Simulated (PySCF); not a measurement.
# CH9AlN2Si (SMILES C[N]([AlH2])[SiH2]N): what the fields show

The calculation's input:

```
{"job": {"kind": "uv", "xc": "B3LYP", "basis": "def2-SVPD", "nstates": 8, "ntriplets": 3}, "charge": 0, "multiplicity": 1}
C     -1.142031    -1.077054    -0.611120
N     -0.596791     0.108671     0.049669
Al    -1.319439     1.756234     0.086187
Si     0.937033    -0.111216     0.855168
N      2.102099    -0.587699    -0.321229
H     -1.303895    -1.883658     0.107541
H     -2.098823    -0.837240    -1.079099
H     -0.461213    -1.444987    -1.381432
H     -2.470886     2.117018     1.049900
H     -0.840548     2.856601    -0.890344
H      0.909484    -1.211882     1.818905
H      1.112408     1.212750     1.502230
H      2.138658    -0.073681    -1.188149
H      3.033265    -0.824331    -0.020393
```

Run with:

```sh
OMP_NUM_THREADS=1 python probes_run.py task.json out
```

Geometry: GFN2-xTB.

The calculation used B3LYP/def2-SVPD, SCF density, gas phase (PySCF 2.14.0).

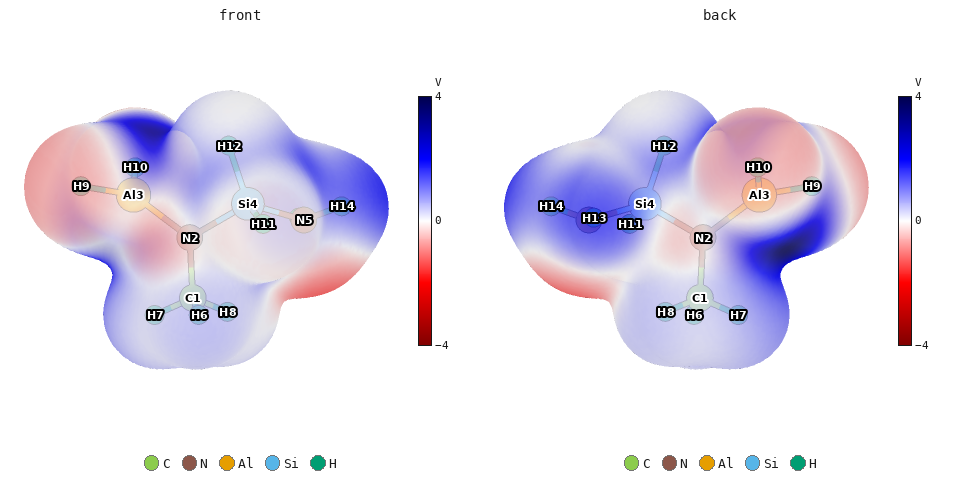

Figure 1. The electrostatic potential painted on the density surface at 0.002 e/bohr³, seen from the front and from behind; red is negative and blue positive.

Question: Which sites attract a positive test charge, and which a negative one?

Answer: A positive charge is drawn to the negative regions and a negative charge to the positive ones. The most negative region (about −1.1 V) lies over N5, the most positive (about +3.7 V) over Al3. N5 is a likely acceptor of a hydrogen bond.

Question: What dipole moment does the calculation give?

Answer: Its dipole moment is 1.38 D.

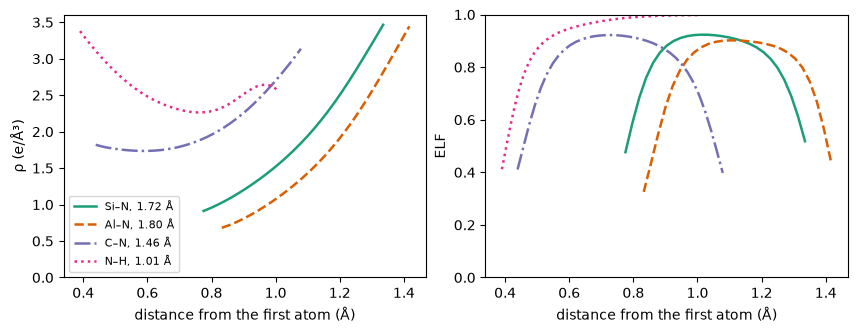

Figure 2. Electron density and ELF along straight lines between neighbouring atoms. The curves leave out the atomic cores.

Question: What can be read from the curves?

Answer: Si–N (1.72 Å): ρ is about 1.1 e/Å³ halfway; the ELF peaks at about 0.90 between the atoms, as expected for a polar covalent bond.
Al–N (1.80 Å): ρ at the midpoint is about 0.81 e/Å³; the ELF peaks at about 0.90 in the valence shell of N, 0.7 Å from its nucleus, and is about 0.65 at the midpoint.
C–N (1.46 Å): ρ at the midpoint is about 1.8 e/Å³; the ELF peaks at about 0.90 between the atoms, as expected for a covalent bond.
N–H (1.01 Å): ρ is about 2.8 e/Å³ halfway; the ELF climbs to about 1 towards the hydrogen, as it does in any bond to H: a covalent bond by its length.

Run time: the TDDFT B3LYP/def2-SVPD run behind this (14 atoms in its input) took 43 s on one thread of Arm Neoverse N1, with a peak memory of 0.72 GiB. The host was shared, so the time is rough.
